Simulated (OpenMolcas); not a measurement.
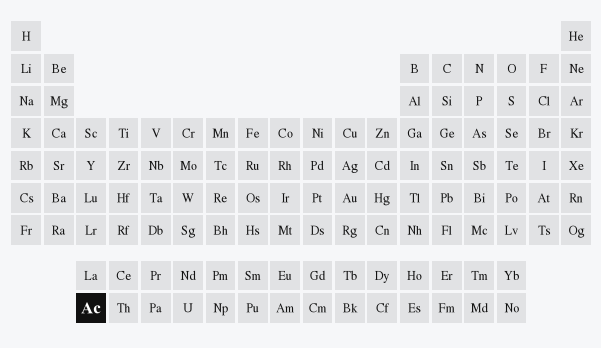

*The place of actinium in the periodic table.*

## Multiconfigurational calculation for Ac⁺

- system: Ac⁺.
- method: state-averaged CASSCF, active space 2 electrons in the shells 6d 7s, basis ANO-RCC-VDZP, X2C scalar Hamiltonian, spin-orbit coupling by RASSI with atomic mean-field integrals (OpenMolcas)

**The input**
```
&GATEWAY
Coord
1

Ac 0.0 0.0 0.0
Basis=ANO-RCC-VDZP
Group=XYZ
NoMove
AngMom=0.0 0.0 0.0
AMFI
RX2C
&SEWARD
&RASSCF
FileOrb=start.orb
Symmetry=2
Spin=3
nActEl=2 0 0
Inactive=21 22
Ras2=6 0
CIRoot=15 15 1
SDav=15
CIMx=300
Iter=82 100
PrWF=0.3
OrbListing=Nothing
MaxOrb=0
Atom
CIOnly
>>> COPY $Project.JobIph JOB001
```

The file start.orb holds starting orbitals from an earlier step.

Hardware: 1 CPU thread, shared host.

Launched with:
```bash
OMP_NUM_THREADS=1 MOLCAS_MEM=2252 MOLCAS_PROJECT=a pymolcas a.inp > a.log  # once for each step of the input, in one work folder
```

**Log (extracts)**
```
--- SEWARD ---
Basis set label: AC.ANO-RCC...8S7P5D3F1G.

      Electronic valence basis set:
      ------------------
      Associated Effective Charge  89.000000 au
      Associated Actual Charge     89.000000 au
      Nuclear Model: Point charge

      Shell  nPrim  nBasis  Cartesian Spherical Contaminant
         s      27       8        X
         p      24       7        X
         d      18       5                 X
         f      14       3                 X
         g       6       1                 X
RX2C
                  Relativistic X2C integrals
                  Atomic mean-field integrals
--- RASSCF ---
Wave function specifications:
      -----------------------------

      Number of closed shell electrons          86
      Number of electrons in active shells       2
      Max number of holes in RAS1 space          0
      Max nr of electrons in RAS3 space          0
      Number of inactive orbitals               43
      Number of active orbitals                  6
      Number of secondary orbitals              35
      Spin quantum number                      1.0
      State symmetry                             2
Orbital specifications:
      -----------------------

      Symmetry species                           1   2
                                                ag  au
      Frozen orbitals                            0   0
      Inactive orbitals                         21  22
      Active orbitals                            6   0
      RAS1 orbitals                              0   0
      RAS2 orbitals                              6   0
      RAS3 orbitals                              0   0
      Secondary orbitals                        15  20
      Deleted orbitals                           0   0
      Number of basis functions                 42  42
      Number of CSFs                             0
      Number of root(s) required                15
 ************ ERROR ***********
  You can't ask for more roots
  than there are configurations
 ******************************
--- Stop Module: rasscf at  /rc=_RC_INPUT_ERROR_ ---
.####################.
.# User input error #.
.####################.
```

**Outcome**

- outcome: refused by the program

**What went wrong**

This input holds a deliberate fault: wrong symmetry. The program refused the input: “You can't ask for more roots”. To bear in mind: RASSCF multiplicity 3: _RC_INPUT_ERROR_.

The OpenMolcas run behind this lasted 0.26 s of wall time on one thread (processor not recorded).
